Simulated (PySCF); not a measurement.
AlF (charge +1, doublet)

```tsv
atom	x (Å)	y (Å)	z (Å)
Al	0.0000	0.0000	-0.6636
F	0.0000	0.0000	0.9424
```

Level of theory: PBE0/def2-TZVP, non-relativistic Hamiltonian with scalar-relativistic core potentials where named, at a bond length of 1.606 Å in PySCF.

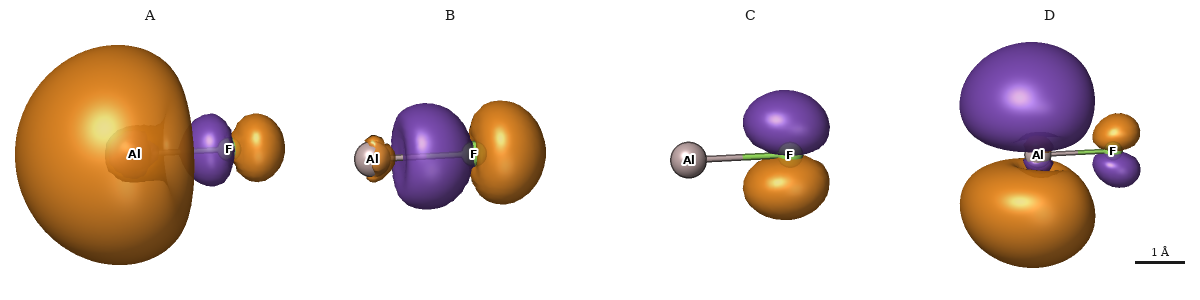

Figure 1. Four frontier β-spin orbitals, each drawn at the value that holds 80 % of its norm (orange and purple are the two phases), in no order; of a degenerate pair one member is drawn.

Q: Label each orbital by symmetry, say whether it is occupied, and order them by energy.

A: Orbital B: σ, occupied in this spin, −19.85 eV; mainly on F (80 %).
Orbital C: π, occupied in this spin, −18.62 eV; mainly on F (90 %).
Orbital A: σ, empty in this spin, −11.89 eV; mainly on Al (95 %).
Orbital D: π, empty in this spin, −7.15 eV; mainly on Al (100 %).

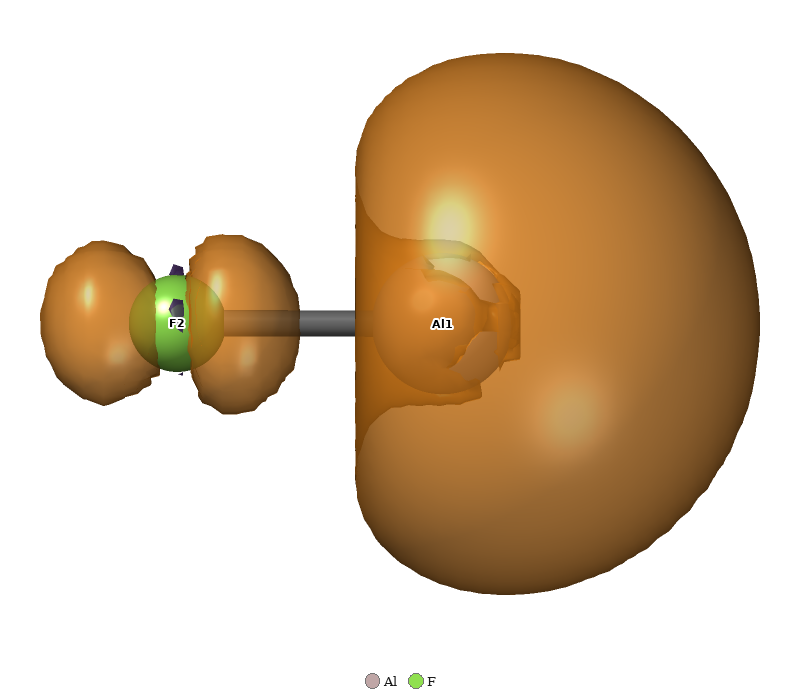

Figure 2. Isosurfaces of the spin density at +0.015 (orange) and −0.015 e/Å³ (purple), seen from one side.

Q: Where is the unpaired spin?

A: The unpaired spin (1 electron) lies mostly on Al1 (about 0.9) and F2 (about 0.1), in electrons by Hirshfeld's partition.

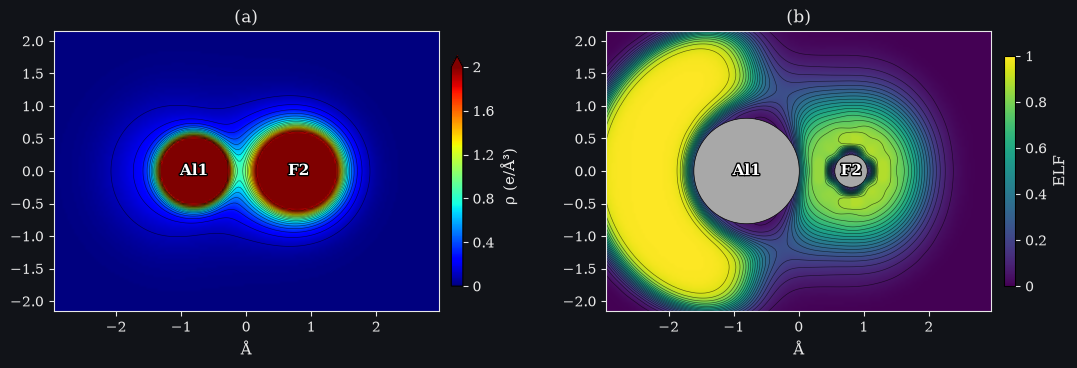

Figure 3. (a) electron density; (b) ELF on a plane that holds the molecular axis. Grey discs cover the atomic cores in the ELF map.

Q: What do the fields say about this system?

A: The plane passes through Al and F nuclei. Al–F (1.61 Å): the density is about 1 e/Å³ at the midpoint; the ELF peaks at about 0.85 in the valence shell of F, 0.6 Å from its nucleus, and is about 0.35 at the midpoint. The ELF also peaks beside F2 and Al1, away from the bonds: non-bonding electrons, paired or unpaired.

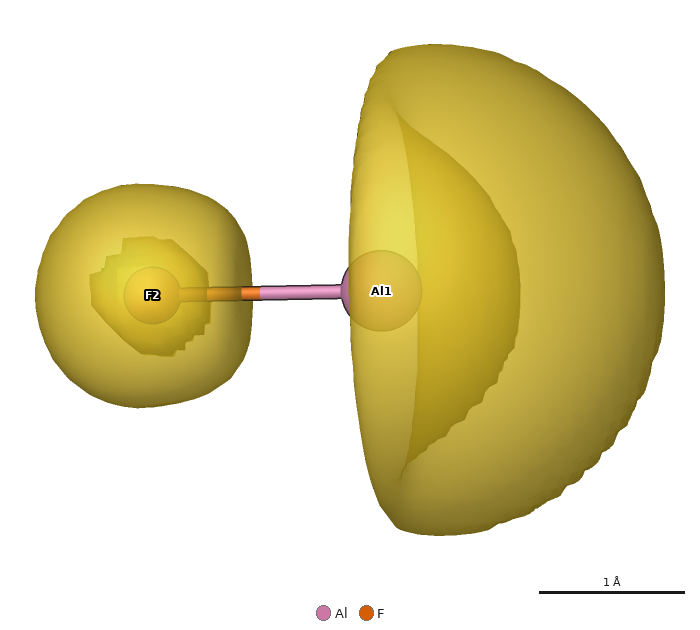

Figure 4. Isosurface of the electron localisation function at 0.75 (yellow), seen from one side. Core shells and regions of very low density are left out.

Q: What do the ELF domains correspond to?

A: At this value the surface marks out one lobe on Al, pointing away from the bonds (non-bonding electrons) and one region wrapped around F (its valence shell).
